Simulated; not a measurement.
**CH4AlClO (SMILES C[O][AlH][Cl]): MP2/6-31G(d) (spherical functions)**

Aim: the vertical singlet–triplet gap of CH4AlClO at MP2/6-31G* (spherical functions), from 2 runs. 

Program for the calculation: unnamed code.

128 further runs of the same task are left out: 128 set aside as unsound or not needed.

## 1. The structure to begin with

CH4AlClO has 8 atoms, charge 0, and is taken as a singlet. As SMILES, `C[O][AlH][Cl]`. Geometry: relaxed at PBE0-D4/def2-TZVP. This is one conformer, not always the lowest.

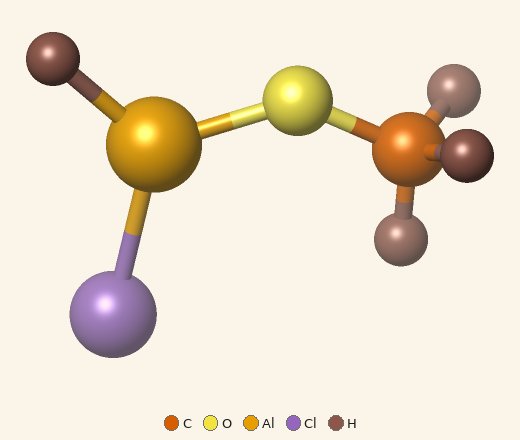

The structure, seen from a chosen angle (carbon orange, oxygen yellow, aluminium amber, chlorine purple, hydrogen brown).

## 2. The energy at MP2/6-31G(d) (spherical functions)

input.yaml reads:

```yaml
crystal:
  periodic: [false, false, false]
  atoms:
    - {symbol: C, position_ang: [0.132200, 1.250600, 0.263000]}
    - {symbol: O, position_ang: [0.645300, 0.052000, -0.246000]}
    - {symbol: Al, position_ang: [0.103400, -1.519700, -0.426600]}
    - {symbol: Cl, position_ang: [-1.829000, -2.007800, 0.224400]}
    - {symbol: H, position_ang: [0.118400, 2.012400, -0.522500]}
    - {symbol: H, position_ang: [-0.886500, 1.136200, 0.650000]}
    - {symbol: H, position_ang: [0.770200, 1.612600, 1.075000]}
    - {symbol: H, position_ang: [1.038000, -2.593300, -1.072900]}
basis:
  gaussian: {orbitals: 6-31G_st_-spherical.json}
correlation: {method: mp2, frozen_orbitals: {Al: 5, C: 1, Cl: 5, H: 0, O: 1}}
accuracy: high
```

The basis set 6-31G* is read from a file made from the Basis Set Exchange's data (not shown).

The run is started by

```sh
$ dft run input.yaml --threads 1 --pin off --max-ram 3480MiB --events-out events.jsonl --progress --plain --runs-dir runs
```

The program printed:

```text
Warning: RAYON_NUM_THREADS=1 ignored (pool sized by the plan → 1); use --threads N
Functional definition: HF
  name "HF"
  exchange = exact_x
  correlation = 0
1587 factors; integrals over basis functions are off by at most 7.4e-9 eV
mean field evaluation 1: about -22216.8645 eV, gradient 3.4e1 eV
mean field evaluation 2: about -22216.9655 eV, gradient 3.4e1 eV
mean field evaluation 4: about -22219.5133 eV, gradient 2.9e0 eV
mean field evaluation 8: about -22219.5496 eV, gradient 1.3e-1 eV
mean field evaluation 16: about -22219.5497 eV, gradient 1.5e-8 eV
mean field -22219.54974401 eV, -816.5533921405 hartree, gradient 1.5e-8 eV, S^2 0.000000; 0 other end points of the search recorded, 0 dependent functions left out
12 core orbitals not correlated: weight in the atoms' cores, before any rotation towards them, 1.000 or more for the frozen orbitals, at most 0.000 for the correlated occupied ones
reference -22219.54974401 eV, -816.5533921405 hartree; 12, 12 occupied and 48, 48 virtual orbitals, 1587 factors
second order -13.09745816 eV of doubles, -0.00000000 eV of singles
Total energy: -22232.64720217 eV, -817.0347148502 hartree
```

Wall time 1.9 s (1 thread of Intel Xeon Platinum 8488C (Sapphire Rapids), shared host); peak memory 0.19 GiB.

## 3. The triplet, same level

molecule.yaml reads:

```yaml
basis:
  gaussian: {orbitals: 6-31G_st_-spherical.json}
crystal:
  periodic: [false, false, false]
  atoms:
    - {symbol: C, position_ang: [0.132200, 1.250600, 0.263000]}
    - {symbol: O, position_ang: [0.645300, 0.052000, -0.246000]}
    - {symbol: Al, position_ang: [0.103400, -1.519700, -0.426600]}
    - {symbol: Cl, position_ang: [-1.829000, -2.007800, 0.224400]}
    - {symbol: H, position_ang: [0.118400, 2.012400, -0.522500]}
    - {symbol: H, position_ang: [-0.886500, 1.136200, 0.650000]}
    - {symbol: H, position_ang: [0.770200, 1.612600, 1.075000]}
    - {symbol: H, position_ang: [1.038000, -2.593300, -1.072900]}
magnetization: {spin_polarized: true, initial_magnetization: 2}
correlation: {method: mp2, frozen_orbitals: {Al: 5, C: 1, Cl: 5, H: 0, O: 1}}
accuracy: high
```

The basis set 6-31G* is read from a file made from the Basis Set Exchange's data (not shown).

The run is started by

```sh
$ dft run molecule.yaml --threads 1 --pin off --max-ram 3480MiB --events-out events.jsonl --progress --plain --runs-dir runs
```

The program printed:

```text
Warning: RAYON_NUM_THREADS=1 ignored (pool sized by the plan → 1); use --threads N
[... 4 set-up lines as earlier in the session ...]
1587 factors; integrals over basis functions are off by at most 7.4e-9 eV
mean field evaluation 1: about -22208.8558 eV, gradient 1.9e1 eV
mean field evaluation 2: about -22208.9787 eV, gradient 1.9e1 eV
mean field evaluation 4: about -22212.2202 eV, gradient 4.2e0 eV
mean field evaluation 8: about -22212.8559 eV, gradient 3.4e-1 eV
mean field evaluation 16: about -22212.8584 eV, gradient 1.2e-2 eV
mean field evaluation 32: about -22213.6316 eV, gradient 1.8e-5 eV
mean field evaluation 64: about -22213.5376 eV, gradient 6.9e-1 eV
mean field evaluation 96: about -22213.6306 eV, gradient 1.0e-1 eV
mean field evaluation 128: about -22204.8599 eV, gradient 2.0e1 eV
mean field evaluation 160: about -22213.6268 eV, gradient 3.2e-1 eV
mean field evaluation 192: about -22212.8584 eV, gradient 1.1e-3 eV
mean field evaluation 224: about -22212.8584 eV, gradient 8.0e-7 eV
mean field -22213.63164565 eV, -816.3359060372 hartree, gradient 4.0e-8 eV, S^2 2.036517; 11 other end points of the search recorded, 0 dependent functions left out
12 core orbitals not correlated: weight in the atoms' cores, before any rotation towards them, 1.000 or more for the frozen orbitals, at most 0.000 for the correlated occupied ones
reference -22213.63164565 eV, -816.3359060372 hartree; 13, 11 occupied and 47, 49 virtual orbitals, 1587 factors
second order -11.86710440 eV of doubles, -0.00000000 eV of singles
Total energy: -22225.49875005 eV, -816.7720140802 hartree
```

It took 14 s on 1 thread of Intel Xeon Platinum 8488C (Sapphire Rapids), shared host; peak memory 0.33 GiB.

## 4. Outcome

At MP2/6-31G* (spherical functions), 12 core orbitals frozen:

| quantity | value |
| --- | --- |
| singlet: total energy | -817.03471 Eh |
| singlet: correlation energy (12 core orbitals frozen) | -481.3 mEh |
| triplet: total energy | -816.77201 Eh |
| triplet: correlation energy (12 core orbitals frozen) | -436.1 mEh |
| triplet: ⟨S²⟩ of the reference determinant | 2.037 |
| vertical energy of the triplet above the singlet | 7.148 eV |

**Reading.** At this shape the triplet lies 7.15 eV (165 kcal/mol) above the singlet.
